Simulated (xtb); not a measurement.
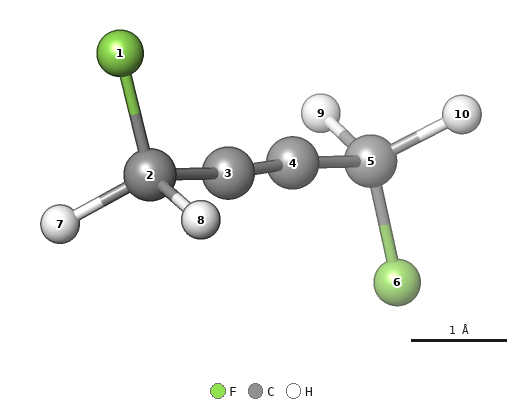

Fig. 1: The starting structure (ball-and-stick view, seen at a tilt; atoms are numbered from 1 in the order of the input). Bond lengths as drawn: C–C 1.20 to 1.45 Å, C–F 1.38 Å and C–H 1.10 Å.

**Geometry relaxation of C4H4F2 (charge +1) (part 1 of 3)**

C4H4F2, charge +1, multiplicity 2, computed with GFN2-xTB (xtb 6.7.1).

The input holds or restrains some coordinates. The geometry was optimised with GFN2-xTB.

Input (geo.gen)
```
10 C
 F C H
   1  1      1.16182800      1.10864900     -2.32480100
   2  2     -0.06210100      0.59965600     -1.95512000
   3  2     -0.04445500      0.16310100     -0.57264200
   4  2      0.05792900     -0.16929700      0.57467900
   5  2      0.07797200     -0.60777000      1.95581400
   6  1     -1.13174200     -1.15682100      2.31480900
   7  3     -0.27467500     -0.24348900     -2.62405800
   8  3     -0.79929200      1.39887300     -2.09990500
   9  3      0.83932300     -1.38356600      2.10478200
  10  3      0.25831400      0.23956400      2.62934100
```

File input.inp
```
$opt
   hessian=lindh
$constrain
   force constant=0.05
   angle: 2, 3, 4, 178
$end
```

Hardware: 1 thread of Intel Xeon @ 2.90GHz (Ice Lake), 64 GiB of memory available, shared host.

Command:
```bash
xtb --chrg 1 -u 1 --opt normal --input input.inp --norestart --gfn 2 --parallel 1 -- geo.gen > run.log
```

The program's output
```
* xtb version 6.7.1
   ID    Z sym.   atoms
    1    9 F      1, 6
    2    6 C      2-5
    3    1 H      7-10
constraining angle 2 3 4 to  178.0000000°, actual value:  175.5819292°

           -------------------------------------------------
          |                Calculation Setup                |
           -------------------------------------------------

          program call               : xtb --chrg 1 -u 1 --opt normal --input input.inp --norestart --gfn 2 --parallel 1 -- geo.gen
          coordinate file            : geo.gen
          omp threads                :                     1

           -------------------------------------------------
          |                 G F N 2 - x T B                 |
           -------------------------------------------------

      * Hamiltonian:
        H0-scaling (s, p, d)           1.850000    2.230000    2.230000
        zeta-weighting                 0.500000
      * Dispersion:
        s8                             2.700000
        a1                             0.520000
        a2                             5.000000
        s9                             5.000000
      * Repulsion:
        kExp                           1.500000    1.000000
        rExp                           1.000000
      * Coulomb:
        alpha                          2.000000
        third order                    shell-resolved
        anisotropic                    true
        a3                             3.000000
        a5                             4.000000
        cn-shift                       1.200000
        cn-exp                         4.000000
        max-rad                        5.000000

          ...................................................
          :                      SETUP                      :
          :.................................................:
          :  # basis functions                  28          :
          :  # atomic orbitals                  28          :
          :  # shells                           16          :
          :  # electrons                        33          :
          :  max. iterations                   250          :
          :  Hamiltonian                  GFN2-xTB          :
          :  restarted?                      false          :
          :  GBSA solvation                  false          :
          :  PC potential                    false          :
          :  electronic temp.          300.0000000     K    :
          :  accuracy                    1.0000000          :
          :  -> integral cutoff          0.2500000E+02      :
          :  -> integral neglect         0.1000000E-07      :
          :  -> SCF convergence          0.1000000E-05 Eh   :
          :  -> wf. convergence          0.1000000E-03 e    :
          :  Broyden damping             0.4000000          :
          :  net charge                          1          :
          :  unpaired electrons                  1          :
          ...................................................

 iter      E             dE          RMSdq      gap      omega  full diag
   1    -19.6769556 -0.196770E+02  0.669E+00    5.70       0.0  T
   2    -19.6844677 -0.751216E-02  0.364E+00    5.49       1.0  T
   3    -19.6729123  0.115555E-01  0.152E+00    5.82       1.0  T
   4    -19.6864550 -0.135428E-01  0.307E-01    5.49       1.0  T
   5    -19.6874143 -0.959305E-03  0.126E-01    5.58       1.0  T
   6    -19.6873830  0.313056E-04  0.546E-02    5.58       1.0  T
   7    -19.6873781  0.490655E-05  0.513E-02    5.58       1.0  T
   8    -19.6874260 -0.478843E-04  0.862E-03    5.58       3.7  T
   9    -19.6874262 -0.230902E-06  0.322E-03    5.58       9.8  T
  10    -19.6874263 -0.705277E-07  0.134E-03    5.58      23.7  T
  11    -19.6874263 -0.654395E-08  0.376E-04    5.58      84.1  T
  12    -19.6874263 -0.929244E-09  0.588E-05    5.58     538.1  T

   *** convergence criteria satisfied after 12 iterations ***

         #    Occupation            Energy/Eh            Energy/eV
      -------------------------------------------------------------
         1        2.0000           -1.0296247             -28.0175
       ...           ...                  ...                  ...
        11        2.0000           -0.7652987             -20.8248
        12        2.0000           -0.7043813             -19.1672
        13        2.0000           -0.6920416             -18.8314
        14        2.0000           -0.6905199             -18.7900
        15        2.0000           -0.6798626             -18.5000
        16        2.0000           -0.6778750             -18.4459
        17        1.0000           -0.6518144             -17.7368 (HOMO)
        18                         -0.4468773             -12.1601 (LUMO)
        19                         -0.4196822             -11.4201
        20                         -0.2120575              -5.7704
        21                         -0.1579085              -4.2969
        22                         -0.1280579              -3.4846
       ...                                ...                  ...
        28                          1.1340784              30.8598
      -------------------------------------------------------------
                  HL-Gap            0.2049371 Eh            5.5766 eV
             Fermi-level           -0.6070676 Eh          -16.5192 eV

 SCC (total)                   0 d,  0 h,  0 min,  0.005 sec
 SCC setup                      ...        0 min,  0.000 sec (  1.428%)
 Dispersion                     ...        0 min,  0.000 sec (  0.857%)
 classical contributions        ...        0 min,  0.000 sec (  0.642%)
 integral evaluation            ...        0 min,  0.001 sec ( 12.473%)
 iterations                     ...        0 min,  0.003 sec ( 55.861%)
 molecular gradient             ...        0 min,  0.001 sec ( 26.887%)
 printout                       ...        0 min,  0.000 sec (  1.681%)

         :::::::::::::::::::::::::::::::::::::::::::::::::::::
         ::                     SUMMARY                     ::
         :::::::::::::::::::::::::::::::::::::::::::::::::::::
         :: total energy             -19.450238477200 Eh    ::
         :: gradient norm              0.093785023034 Eh/a0 ::
         :: HOMO-LUMO gap              5.576622901130 eV    ::
         ::.................................................::
         :: SCC energy               -19.687425712675 Eh    ::
         :: -> isotropic ES            0.129570965142 Eh    ::
         :: -> anisotropic ES         -0.013274105189 Eh    ::
         :: -> anisotropic XC          0.001995777850 Eh    ::
         :: -> dispersion             -0.003524790272 Eh    ::
         :: repulsion energy           0.237098179563 Eh    ::
         :: add. restraining           0.000089055913 Eh    ::
         :: total charge               1.000000000154 e     ::
         :::::::::::::::::::::::::::::::::::::::::::::::::::::

      -----------------------------------------------------------
     |                   =====================                   |
     |                        A N C O P T                        |
     |                   =====================                   |
     |               Approximate Normal Coordinate               |
     |                Rational Function Optimizer                |
      -----------------------------------------------------------
      -----------------------------------------------------------
     |                   =====================                   |
     |                        A N C O P T                        |
     |                   =====================                   |
     |               Approximate Normal Coordinate               |
     |                Rational Function Optimizer                |
      -----------------------------------------------------------

          ...................................................
          :                      SETUP                      :
          :.................................................:
          :   optimization level            normal          :
          :   max. optcycles                   200          :
          :   ANC micro-cycles                  20          :
          :   degrees of freedom                24          :
          :.................................................:
          :   RF solver                   davidson          :
          :   write xtbopt.log                true          :
          :   linear?                        false          :
          :   energy convergence         0.5000000E-05 Eh   :
          :   grad. convergence          0.1000000E-02 Eh/α :
          :   maxmium RF displ.          1.0000000          :
          :   Hlow (freq-cutoff)         0.1000000E-01      :
          :   Hmax (freq-cutoff)         5.0000000          :
          :   S6 in model hess.         20.0000000          :
          ...................................................

generating ANC from exact Hessian ...
Using Lindh-Hessian (2007)
 Shifting diagonal of input Hessian by    9.9979210524340882E-003
 Lowest  eigenvalues of input Hessian
    0.000000    0.000000    0.000000    0.000000    0.000000    0.000000
    0.010000    0.010789    0.028173    0.035152    0.061938    0.070134
    0.114659    0.123646    0.134700    0.140999    0.144353    0.153699
 Highest eigenvalues
    1.098296    1.105154    1.245725    1.499396    1.516128    2.575148

........................................................................
.............................. CYCLE    1 ..............................
........................................................................

 iter      E             dE          RMSdq      gap      omega  full diag
   1    -19.6874263 -0.196874E+02  0.120E-05    5.58       0.0  T
   2    -19.6874263  0.195399E-12  0.756E-06    5.58    4184.1  T
   3    -19.6874263  0.984102E-12  0.951E-06    5.58    3324.3  T
     SCC iter.                  ...        0 min,  0.001 sec
     gradient                   ...        0 min,  0.001 sec
 * total energy  :   -19.4502385 Eh     change       -0.5218581E-10 Eh
   gradient norm :     0.0937847 Eh/α   predicted     0.0000000E+00 (-100.00%)
   displ. norm   :     0.0732331 α      lambda       -0.4486035E-02
   maximum displ.:     0.0412553 α      in ANC's #10, #5, #24, ...

........................................................................
.............................. CYCLE    2 ..............................
........................................................................

 iter      E             dE          RMSdq      gap      omega  full diag
   1    -19.6795247 -0.196795E+02  0.174E-01    5.26       0.0  T
   2    -19.6795416 -0.168772E-04  0.967E-02    5.26       1.0  T
   3    -19.6795336  0.793751E-05  0.434E-02    5.27       1.0  T
   4    -19.6795376 -0.396114E-05  0.202E-02    5.26       1.6  T
   5    -19.6795436 -0.601269E-05  0.766E-03    5.26       4.1  T
   6    -19.6795445 -0.910103E-06  0.275E-03    5.26      11.5  T
   7    -19.6795446 -0.369788E-07  0.123E-03    5.26      25.7  T
   8    -19.6795446 -0.893790E-08  0.545E-04    5.26      58.0  T
   9    -19.6795446 -0.885425E-09  0.467E-05    5.26     677.0  T
     SCC iter.                  ...        0 min,  0.002 sec
     gradient                   ...        0 min,  0.001 sec
 * total energy  :   -19.4531581 Eh     change       -0.2919622E-02 Eh
   gradient norm :     0.0279449 Eh/α   predicted    -0.2255048E-02 ( -22.76%)
   displ. norm   :     0.0731405 α      lambda       -0.1404725E-02
   maximum displ.:     0.0510311 α      in ANC's #10, #17, #15, ...

........................................................................
.............................. CYCLE    3 ..............................
........................................................................

 iter      E             dE          RMSdq      gap      omega  full diag
   1    -19.6820441 -0.196820E+02  0.183E-01    5.16       0.0  T
   2    -19.6820631 -0.189670E-04  0.107E-01    5.19       1.0  T
   3    -19.6820517  0.113902E-04  0.740E-02    5.16       1.0  T
   4    -19.6820873 -0.356838E-04  0.839E-03    5.18       3.8  T
   5    -19.6820879 -0.567158E-06  0.577E-03    5.18       5.5  T
   6    -19.6820885 -0.539885E-06  0.155E-03    5.18      20.4  T
   7    -19.6820885 -0.341844E-08  0.765E-04    5.18      41.3  T
   8    -19.6820885 -0.319265E-08  0.363E-04    5.18      87.2  T
     SCC iter.                  ...        0 min,  0.002 sec
     gradient                   ...        0 min,  0.001 sec
 * total energy  :   -19.4539532 Eh     change       -0.7951474E-03 Eh
   gradient norm :     0.0111329 Eh/α   predicted    -0.7061206E-03 ( -11.20%)
   displ. norm   :     0.0234275 α      lambda       -0.9055335E-04
   maximum displ.:     0.0144612 α      in ANC's #10, #3, #1, ...

........................................................................
.............................. CYCLE    4 ..............................
........................................................................

 iter      E             dE          RMSdq      gap      omega  full diag
   1    -19.6832912 -0.196833E+02  0.561E-02    5.19       0.0  T
   2    -19.6832943 -0.309849E-05  0.323E-02    5.21       1.0  T
   3    -19.6832964 -0.207230E-05  0.230E-02    5.20       1.4  T
   4    -19.6832979 -0.155401E-05  0.702E-03    5.20       4.5  T
   5    -19.6832989 -0.968447E-06  0.649E-04    5.20      48.7  T
   6    -19.6832989 -0.292318E-08  0.324E-04    5.20      97.5  T
     SCC iter.                  ...        0 min,  0.002 sec
     gradient                   ...        0 min,  0.001 sec
 * total energy  :   -19.4540115 Eh     change       -0.5821939E-04 Eh
   gradient norm :     0.0047917 Eh/α   predicted    -0.4530145E-04 ( -22.19%)
   displ. norm   :     0.0160127 α      lambda       -0.2143102E-04
   maximum displ.:     0.0098611 α      in ANC's #1, #3, #6, ...

........................................................................
.............................. CYCLE    5 ..............................
........................................................................

 iter      E             dE          RMSdq      gap      omega  full diag
   1    -19.6836933 -0.196837E+02  0.280E-02    5.22       0.0  T
   2    -19.6836940 -0.695190E-06  0.169E-02    5.22       1.9  T
   3    -19.6836944 -0.390976E-06  0.123E-02    5.22       2.6  T
   4    -19.6836942  0.215641E-06  0.799E-03    5.22       4.0  T
   5    -19.6836954 -0.121814E-05  0.685E-04    5.22      46.2  T
   6    -19.6836954 -0.348067E-08  0.321E-04    5.22      98.6  T
   7    -19.6836954 -0.351793E-09  0.176E-04    5.22     180.0  T
     SCC iter.                  ...        0 min,  0.001 sec
     gradient                   ...        0 min,  0.001 sec
 * total energy  :   -19.4540248 Eh     change       -0.1330627E-04 Eh
   gradient norm :     0.0014119 Eh/α   predicted    -0.1072026E-04 ( -19.43%)
   displ. norm   :     0.0175835 α      lambda       -0.5057673E-05
   maximum displ.:     0.0138718 α      in ANC's #1, #3, #6, ...

........................................................................
.............................. CYCLE    6 ..............................
........................................................................

 iter      E             dE          RMSdq      gap      omega  full diag
   1    -19.6836828 -0.196837E+02  0.213E-02    5.23       0.0  T
   2    -19.6836827  0.907399E-07  0.132E-02    5.23       2.4  T
   3    -19.6836815  0.128499E-05  0.125E-02    5.23       2.5  T
   4    -19.6836830 -0.151349E-05  0.509E-03    5.23       6.2  T
   5    -19.6836834 -0.448619E-06  0.626E-04    5.23      50.5  T
   6    -19.6836834 -0.192037E-08  0.369E-04    5.23      85.6  T
     SCC iter.                  ...        0 min,  0.001 sec
     gradient                   ...        0 min,  0.001 sec
 * total energy  :   -19.4540289 Eh     change       -0.4161233E-05 Eh
   gradient norm :     0.0014296 Eh/α   predicted    -0.2529817E-05 ( -39.21%)
   displ. norm   :     0.0106810 α      lambda       -0.1602631E-05
   maximum displ.:     0.0097837 α      in ANC's #1, #6, #4, ...
```

The xtb run behind this (10 atoms in its input) needed 0.07 s (wall time) on one thread of Intel Xeon Platinum 8375C (Ice Lake). The machine was shared with other jobs, which can slow a run.
